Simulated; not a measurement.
In doubt: masses and optical values from hybrid runs of this build are listed as unsure (in some of the runs), which bears on the screening that GW takes from such a start.

Consider In5GaAsP5 (zincblende [001] superlattice).

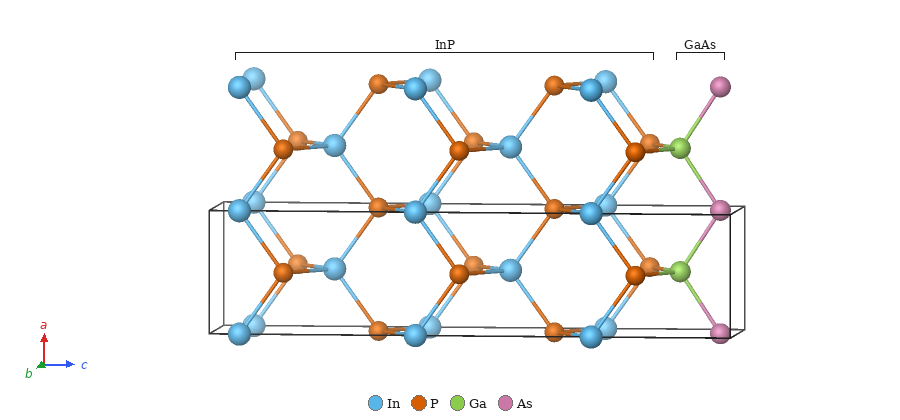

The structure (indium blue, phosphorus orange, gallium green, arsenic pink). 2×1×1 cells are drawn. Some periodic images of atoms are drawn too.

The cell holds 12 atoms: 5 In, 5 P, 1 Ga and 1 As. Cell: a = 4.133 Å, b = 4.125 Å, c = 17.537 Å, α = 90.0°, β = 90.0°, γ = 90.0°. It derives from InP. Regions: InP, 10 atoms (5 In and 5 P); GaAs, 2 atoms (1 Ga and 1 As). The structure's axis is c.

```xyz
12
Lattice="4.1333 0.0000 0.0000 0.0000 4.1253 0.0000 0.0000 0.0000 17.5368" Properties=species:S:1:pos:R:3 pbc="T T T"
In    0.0000    0.0000    0.7180
P     2.0666    0.0000    2.1954
In    2.0666    2.0627    3.6794
P     0.0000    2.0627    5.1563
In    0.0000    0.0000    6.6383
P     2.0666    0.0000    8.1151
In    2.0666    2.0627    9.5969
P     0.0000    2.0627   11.0733
In    0.0000    0.0000   12.5540
P     2.0666    0.0000   14.0417
Ga    2.0666    2.0627   15.3059
As    0.0000    2.0627   16.6599
```

The structure was relaxed with PBEsol. The runs that relaxed it are not among those shown.

Gaps computed with an electronic-structure code without a self-energy: HSE06 1.31 eV.

Question: Estimate the G0W0@HSE06 gap with 4×4×2 mesh, 579 empty bands, screening to 90 eV, PAW set soft_1 files.

About 1.48 eV: on its mesh the run moves the gap from 1.31 eV by +0.17 eV. Bands and cutoff are finite, so the gap is not at the basis limit. The miss can reach some tenths of an eV and take either sign; the mesh is an error of its own. The 4×4×2 mesh is coarse for this cell (its supercell is 17 Å along the shortest edge). The RPA ε∞ on it, from the HSE06 start, is 9.04, 10.72 and 10.89; such meshes misread the long-range screening, most where the gap is narrow. The many-body steps are scalar-relativistic: spin-orbit coupling is not in them.

Measured cost of the runs behind these results (HSE06, In5GaAsP5, 12 atoms, k-mesh 4×4×2, cutoff 420 eV), all on 1 × NVIDIA H100 80GB HBM3 (shared by up to 6 runs) with 3 threads of AMD EPYC 7R13 (Zen 3), shared host:

| run | empty bands | screening cutoff | frequencies | wall time |
| --- | --- | --- | --- | --- |
| SCF and bands | – | – | – | 67 s |
| G0W0 | 579 | 90 eV | contour deformation | 3.7 min |

[Paths, hosts, dates, memory and timing lines, banners, echoed tables and standing remarks are left out of the program output.]

[Logs are printed without paths, hosts, clocks, repeated set-up lines and the standing remarks that a program may print on its own settings, such as how far it seeks lower states.]

[Runs of the session that timed out or met a known fault of the program may be left out.]

[Cells called generated may have been cut or substituted from an entry of the Crystallography Open Database or the Materials Project.]

[Hosts, paths, dates, database ids (printed as entryN), source tags and the programs' standing remarks are cut or masked in the printed files.]
